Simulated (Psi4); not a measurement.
# Run report: C2H4Al2N2, interaction calculation (part 1 of 3)

- system: C2H4Al2N2
- method: B3LYP/cc-pVDZ, RKS, dispersion D3(BJ) (Psi4 1.11)

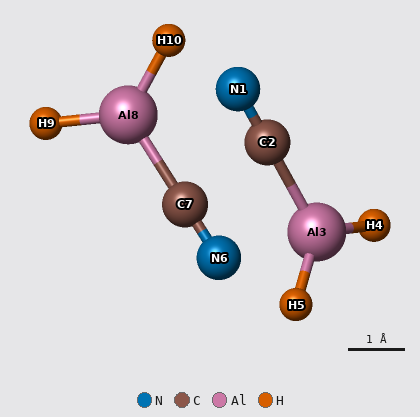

The structure as given in the input (ball-and-stick view, seen at a tilt; atoms are numbered from 1 in the order of the input). Sticks mark near contacts. Bond lengths as drawn: Al–C 1.94 Å, Al–H 1.57 Å and C–N 1.15 Å.

### Input (job.dat)
```
memory 1.6 GB

molecule m {
  0 1
  N      1.372320    -1.331260     1.402480
  C      0.704220    -0.683260     0.720080
  Al    -0.417180     0.404740    -0.426320
  H     -1.639680    -0.308160    -1.111920
  H     -0.019680     1.917940    -0.584320
  --
  0 1
  N      0.764370    -0.801100    -3.361300
  C      1.429040    -1.694970    -3.059400
  Al     2.544760    -3.196340    -2.552880
  H      3.911350    -3.357530    -3.313940
  H      1.999020    -4.139810    -1.419390
  symmetry c1
  no_reorient
  no_com
}

set basis cc-pVDZ

energy("b3lyp-d3(bj)", bsse_type=['cp', 'nocp'])
print_variables()
```

Machine: 1 thread of Intel Xeon (Emerald Rapids), 144 GiB of memory available, shared host.

Run as:
```bash
psi4 -n 1 job.dat job.out
```

### Log
```
Psi4 1.11 release

  //>>>>>>>>>>>>>>>>>>>>>>>>>>>>>>>>>>>//
  //   ManyBody Setup: N-Body Levels 2 //
  //<<<<<<<<<<<<<<<<<<<<<<<<<<<<<<<<<<<//

    Model chemistry "(auto)" (§A):          5
        Number of 1-body computations:      4 (nocp: 2, cp: 2, vmfc_compute: 0)
        Number of 2-body computations:      1 (nocp: 1, cp: 1, vmfc_compute: 0)

    -----------------------------------------------------------------------
                               Psi4 1.11 release

    h
    h
    h

    -----------------------------------------------------------------------

    Memory:     1.5 GiB
    Threads:    1
                ecpint, einsums, f̶o̶r̶t̶e̶, gauxc, gcp, g̶d̶m̶a̶, geometric, g̶p̶u̶_̶d̶f̶c̶c̶,
                i̶n̶t̶e̶g̶r̶a̶t̶o̶r̶x̶x̶, i̶p̶i̶, libefp, m̶d̶i̶, m̶p̶2̶d̶, m̶r̶c̶c̶, ooo,
                o̶p̶e̶n̶f̶e̶r̶m̶i̶o̶n̶p̶s̶i̶4̶, pcmsolver, p̶s̶i̶4̶f̶o̶c̶k̶c̶i̶, p̶s̶i̶x̶a̶s̶,
                p̶y̶e̶i̶n̶s̶u̶m̶s̶, r̶e̶s̶p̶, s̶i̶m̶i̶n̶t̶, s̶n̶s̶m̶p̶2̶,
                v̶2̶r̶d̶m̶_̶c̶a̶s̶s̶c̶f̶

   => Loading Basis Set <=

    Name: CC-PVDZ
    Role: ORBITAL
    Keyword: BASIS

   => B3LYP-D3(BJ): Empirical Dispersion <=

        s6 =       1.000000
        s8 =       1.988900
        a1 =       0.398100
        a2 =       4.421100

         ---------------------------------------------------------
                                   SCF
                              RKS Reference
                        1 Threads,   1525 MiB Core
         ---------------------------------------------------------

  ==> Geometry <==

    Molecular point group: c1
    Full point group: C1

    Geometry (in Bohr), charge = 0, multiplicity = 1:

       Center              X                  Y                   Z               Mass
    ------------   -----------------  -----------------  -----------------  -----------------
         N            2.593308956488    -2.515716801777     2.650303096432    14.003074004430
         C            1.330782932070    -1.291174272480     1.360753988420    12.000000000000
         AL          -0.788355945019     0.764847752018    -0.805628041805    26.981538530000
         H           -3.098546133391    -0.582338002821    -2.101224273419     1.007825032230
         H           -0.037189810149     3.624381325061    -1.104204769627     1.007825032230

  Running in c1 symmetry.

  Rotational constants: A =      4.25710  B =      0.14701  C =      0.14210 [cm^-1]
  Rotational constants: A = 127624.57102  B =   4407.24263  C =   4260.12824 [MHz]
  Nuclear repulsion =   69.014155576227722

  Charge       = 0
  Multiplicity = 1
  Electrons    = 28
  Nalpha       = 14
  Nbeta        = 14

  ==> Algorithm <==

  SCF Algorithm Type is DF.
  DIIS enabled.
  MOM disabled.
  Fractional occupation disabled.
  Guess Type is SAD.
  Energy threshold   = 1.00e-06
  Density threshold  = 1.00e-06
  Integral threshold = 1.00e-12

  ==> Primary Basis <==

  Basis Set: CC-PVDZ
    Blend: CC-PVDZ
    Number of shells: 26
    Number of basis functions: 56
    Number of Cartesian functions: 59
    Spherical Harmonics?: true
    Max angular momentum: 2

  ==> DFT Potential <==

   => LibXC <=

    Version 7.1.2

   => Composite Functional: B3LYP-D3BJ2B <=

    B3LYP-d3bj2b Hyb-GGA Exchange-Correlation Functional

    Deriv               =              1
    GGA                 =           TRUE
    Meta                =          FALSE

    Exchange Hybrid     =           TRUE
    MP2 Hybrid          =          FALSE

   => Exchange Functionals <=

    0.0800   Slater exchange
    0.7200         Becke 88

   => Exact (HF) Exchange <=

    0.2000               HF

   => Correlation Functionals <=

    0.1900   Vosko, Wilk & Nusair (VWN5_RPA)
    0.8100   Lee, Yang & Parr

   => LibXC Density Thresholds  <==

    XC_HYB_GGA_XC_B3LYP:  1.00E-15

   => Molecular Quadrature <=

    Radial Scheme          =       TREUTLER
    Pruning Scheme         =           NONE
    Nuclear Scheme         =       TREUTLER

    Blocking Scheme        =         OCTREE
    BS radius alpha        =              1
    Pruning alpha          =              1
    Radial Points          =             75
    Spherical Points       =            302
    Total Points           =         109391
    Total Blocks           =            877
    Max Points             =            256
    Max Functions          =             56
    Weights Tolerance      =       1.00E-15

   => Loading Basis Set <=

    Name: (CC-PVDZ AUX)
    Role: JKFIT
    Keyword: DF_BASIS_SCF

  ==> Integral Setup <==

  DFHelper Memory: AOs need 0.008 GiB; user supplied 0.961 GiB.
  SCF_SUBTYPE=INCORE selected. In-core MEM_DF algorithm will be used.
  Using in-core AOs.

  ==> MemDFJK: Density-Fitted J/K Matrices <==

    J tasked:                   Yes
    K tasked:                   Yes
    wK tasked:                   No
    Memory [MiB]:               984
    Algorithm:                 Core
    Schwarz Cutoff:           1E-12
    Mask sparsity (%):       0.0000
    Fitting Condition:        1E-10

   => Auxiliary Basis Set <=

  Basis Set: (CC-PVDZ AUX)
    Blend: CC-PVDZ-JKFIT
    Number of shells: 102
    Number of basis functions: 298
    Number of Cartesian functions: 342
    Spherical Harmonics?: true
    Max angular momentum: 3

  Cached 100.0% of DFT collocation blocks in 0.156 [GiB].

  Minimum eigenvalue in the overlap matrix is 5.8109071868E-03.
  Reciprocal condition number of the overlap matrix is 1.5813076925E-03.
    Using symmetric orthogonalization.

  ==> Pre-Iterations <==

  SCF Guess: Superposition of Atomic Densities via on-the-fly atomic UHF (no occupation information).

   -------------------------
    Irrep   Nso     Nmo
   -------------------------
     A         56      56
   -------------------------
    Total      56      56
   -------------------------

  ==> Iterations <==

                           Total Energy        Delta E     RMS |[F,P]|

   @DF-RKS iter SAD:  -335.72293662199684   -3.35723e+02   0.00000e+00
   @DF-RKS iter   1:  -336.37290891536827   -6.49972e-01   7.93374e-03 ADIIS/DIIS
   @DF-RKS iter   2:  -336.27697164991076    9.59373e-02   1.10511e-02 ADIIS/DIIS
   @DF-RKS iter   3:  -336.46343239163980   -1.86461e-01   4.49713e-03 ADIIS/DIIS
   @DF-RKS iter   4:  -336.49267722111705   -2.92448e-02   9.44976e-04 ADIIS/DIIS
   @DF-RKS iter   5:  -336.49405249302589   -1.37527e-03   6.80848e-05 DIIS
   @DF-RKS iter   6:  -336.49406429077203   -1.17977e-05   1.39810e-05 DIIS
   @DF-RKS iter   7:  -336.49406460100903   -3.10237e-07   4.82810e-07 DIIS
  Energy and wave function converged.

  ==> Post-Iterations <==

   Electrons on quadrature grid:
      Ntotal   =   28.0000081098 ; deviation = 8.110e-06

    Orbital Energies [Eh]
    ---------------------

    Doubly Occupied:

       1A    -56.099413     2A    -14.339144     3A    -10.200304
       4A     -4.184172     5A     -2.742067     6A     -2.735137
       7A     -2.733080     8A     -0.906383     9A     -0.515820
      10A     -0.401575    11A     -0.356693    12A     -0.349733
      13A     -0.349649    14A     -0.326779

    Virtual:

      15A     -0.099181    16A     -0.002698    17A      0.020455
      18A      0.030522    19A      0.042227    20A      0.114975
      21A      0.118980    22A      0.189512    23A      0.204931
      24A      0.223427    25A      0.223859    26A      0.334980
      27A      0.359047    28A      0.383396    29A      0.436364
      30A      0.480800    31A      0.556944    32A      0.585448
      33A      0.650131    34A      0.709513    35A      0.769408
      36A      0.805031    37A      0.842000    38A      0.845954
      39A      1.075183    40A      1.116086    41A      1.131712
      42A      1.252270    43A      1.332388    44A      1.378524
      45A      1.461198    46A      1.517668    47A      1.551135
      48A      1.574210    49A      1.772463    50A      1.878464
      51A      1.893466    52A      1.907251    53A      2.356576
      54A      2.400120    55A      2.419957    56A      2.837895

    Final Occupation by Irrep:
              A
    DOCC [    14 ]
    NA   [    14 ]
    NB   [    14 ]

  @DF-RKS Final Energy:  -336.49406460100903

   => Energetics <=

    Nuclear Repulsion Energy =             69.0141555762277221
    One-Electron Energy =                -600.2198213643966938
    Two-Electron Energy =                 220.2864412071226639
    DFT Exchange-Correlation Energy =     -25.5700183062873130
    Empirical Dispersion Energy =          -0.0048217136753415
    VV10 Nonlocal Energy =                  0.0000000000000000
    Total Energy =                       -336.4940646010089722

Computation Completed

Properties will be evaluated at   0.000000,   0.000000,   0.000000 [a0]

Properties computed using the SCF density matrix

 Multipole Moments:

 ------------------------------------------------------------------------------------
     Multipole            Electronic (a.u.)      Nuclear  (a.u.)        Total (a.u.)
 ------------------------------------------------------------------------------------

 L = 1.  Multiply by 2.5417464519 to convert [e a0] to [Debye]
 Dipole X            :        -13.4693493           12.7534971           -0.7158523
 Dipole Y            :         13.0665438          -12.3719991            0.6945447
 Dipole Z            :        -13.7694661           13.0380520           -0.7314141
 Magnitude           :                                                    1.2368522

 ------------------------------------------------------------------------------------

	total time  =          4 seconds =       0.07 minutes

    Psi4 run time: 0:00:04.07

    -----------------------------------------------------------------------
                               Psi4 1.11 release

    h
    h
    h

    -----------------------------------------------------------------------

    Memory:     1.5 GiB
    Threads:    1
                ecpint, einsums, f̶o̶r̶t̶e̶, gauxc, gcp, g̶d̶m̶a̶, geometric, g̶p̶u̶_̶d̶f̶c̶c̶,
                i̶n̶t̶e̶g̶r̶a̶t̶o̶r̶x̶x̶, i̶p̶i̶, libefp, m̶d̶i̶, m̶p̶2̶d̶, m̶r̶c̶c̶, ooo,
                o̶p̶e̶n̶f̶e̶r̶m̶i̶o̶n̶p̶s̶i̶4̶, pcmsolver, p̶s̶i̶4̶f̶o̶c̶k̶c̶i̶, p̶s̶i̶x̶a̶s̶,
                p̶y̶e̶i̶n̶s̶u̶m̶s̶, r̶e̶s̶p̶, s̶i̶m̶i̶n̶t̶, s̶n̶s̶m̶p̶2̶,
                v̶2̶r̶d̶m̶_̶c̶a̶s̶s̶c̶f̶

  ==> Geometry <==

    Molecular point group: c1
    Full point group: C1

    Geometry (in Bohr), charge = 0, multiplicity = 1:

       Center              X                  Y                   Z               Mass
    ------------   -----------------  -----------------  -----------------  -----------------
         N            1.444449958516    -1.513859599104    -6.351936425501    14.003074004430
         C            2.700494222324    -3.203029090867    -5.781428108226    12.000000000000
         AL           4.808899455020    -6.040207203846    -4.824244031159    26.981538530000
         H            7.391380280809    -6.344812158008    -6.262438996200     1.007825032230
         H            3.777600319313    -7.823107111432    -2.682258365214     1.007825032230

  Running in c1 symmetry.

  Rotational constants: A =      0.22061  B =      0.01757  C =      0.01633 [cm^-1]
  Rotational constants: A =   6613.79338  B =    526.69858  C =    489.59436 [MHz]
  Nuclear repulsion =   69.014171172700415

  Charge       = 0
  Multiplicity = 1
  Electrons    = 28
  Nalpha       = 14
  Nbeta        = 14

   => Molecular Quadrature <=

    Radial Scheme          =       TREUTLER
    Pruning Scheme         =           NONE
    Nuclear Scheme         =       TREUTLER

    Blocking Scheme        =         OCTREE
    BS radius alpha        =              1
    Pruning alpha          =              1
    Radial Points          =             75
    Spherical Points       =            302
    Total Points           =         109391
    Total Blocks           =            884
    Max Points             =            256
    Max Functions          =             56
    Weights Tolerance      =       1.00E-15

   => Auxiliary Basis Set <=

  Basis Set: (CC-PVDZ AUX)
    Blend: CC-PVDZ-JKFIT
    Number of shells: 102
    Number of basis functions: 298
    Number of Cartesian functions: 342
    Spherical Harmonics?: true
    Max angular momentum: 3

  Cached 100.0% of DFT collocation blocks in 0.156 [GiB].

  Minimum eigenvalue in the overlap matrix is 5.8109079032E-03.
  Reciprocal condition number of the overlap matrix is 1.5813075156E-03.
    Using symmetric orthogonalization.

  ==> Iterations <==

                           Total Energy        Delta E     RMS |[F,P]|

   @DF-RKS iter SAD:  -335.72293628111294   -3.35723e+02   0.00000e+00
   @DF-RKS iter   1:  -336.37290945276266   -6.49973e-01   7.93372e-03 ADIIS/DIIS
   @DF-RKS iter   2:  -336.27697435805976    9.59351e-02   1.10510e-02 ADIIS/DIIS
   @DF-RKS iter   3:  -336.46343230005971   -1.86458e-01   4.49714e-03 ADIIS/DIIS
   @DF-RKS iter   4:  -336.49267726860018   -2.92450e-02   9.44971e-04 ADIIS/DIIS
   @DF-RKS iter   5:  -336.49405252625826   -1.37526e-03   6.80843e-05 DIIS
   @DF-RKS iter   6:  -336.49406432383779   -1.17976e-05   1.39809e-05 DIIS
   @DF-RKS iter   7:  -336.49406463407047   -3.10233e-07   4.82805e-07 DIIS
  Energy and wave function converged.

  ==> Post-Iterations <==

   Electrons on quadrature grid:
      Ntotal   =   28.0000081097 ; deviation = 8.110e-06

    Final Occupation by Irrep:
              A
    DOCC [    14 ]
    NA   [    14 ]
    NB   [    14 ]

  @DF-RKS Final Energy:  -336.49406463407047

   => Energetics <=

    Nuclear Repulsion Energy =             69.0141711727004150
    One-Electron Energy =                -600.2198515104992111
    Two-Electron Energy =                 220.2864551096985224
    DFT Exchange-Correlation Energy =     -25.5700176912078270
    Empirical Dispersion Energy =          -0.0048217147623798
    VV10 Nonlocal Energy =                  0.0000000000000000
    Total Energy =                       -336.4940646340704689

Computation Completed

Properties will be evaluated at   0.000000,   0.000000,   0.000000 [a0]

Properties computed using the SCF density matrix

 Multipole Moments:

 ------------------------------------------------------------------------------------
     Multipole            Electronic (a.u.)      Nuclear  (a.u.)        Total (a.u.)
 ------------------------------------------------------------------------------------

 L = 1.  Multiply by 2.5417464519 to convert [e a0] to [Debye]
 Dipole X            :        -99.2866056           99.9987886            0.7121830
 Dipole Y            :        121.5477333         -122.5058047           -0.9580714
 Dipole Z            :        151.1355426         -150.8119934            0.3235492
 Magnitude           :                                                    1.2368466

 ------------------------------------------------------------------------------------

	total time  =          3 seconds =       0.05 minutes

    Psi4 run time: 0:00:02.56

    -----------------------------------------------------------------------
                               Psi4 1.11 release

    h
    h
    h

    -----------------------------------------------------------------------

    Memory:     1.5 GiB
    Threads:    1
                ecpint, einsums, f̶o̶r̶t̶e̶, gauxc, gcp, g̶d̶m̶a̶, geometric, g̶p̶u̶_̶d̶f̶c̶c̶,
                i̶n̶t̶e̶g̶r̶a̶t̶o̶r̶x̶x̶, i̶p̶i̶, libefp, m̶d̶i̶, m̶p̶2̶d̶, m̶r̶c̶c̶, ooo,
                o̶p̶e̶n̶f̶e̶r̶m̶i̶o̶n̶p̶s̶i̶4̶, pcmsolver, p̶s̶i̶4̶f̶o̶c̶k̶c̶i̶, p̶s̶i̶x̶a̶s̶,
                p̶y̶e̶i̶n̶s̶u̶m̶s̶, r̶e̶s̶p̶, s̶i̶m̶i̶n̶t̶, s̶n̶s̶m̶p̶2̶,
                v̶2̶r̶d̶m̶_̶c̶a̶s̶s̶c̶f̶

  ==> Geometry <==

    Molecular point group: c1
    Full point group: C1

    Geometry (in Bohr), charge = 0, multiplicity = 1:
```

The Psi4 run behind this (10 atoms in its input) took 32 s of wall time on one thread of Intel Xeon Platinum 8559C (Emerald Rapids). The machine was shared with other jobs.
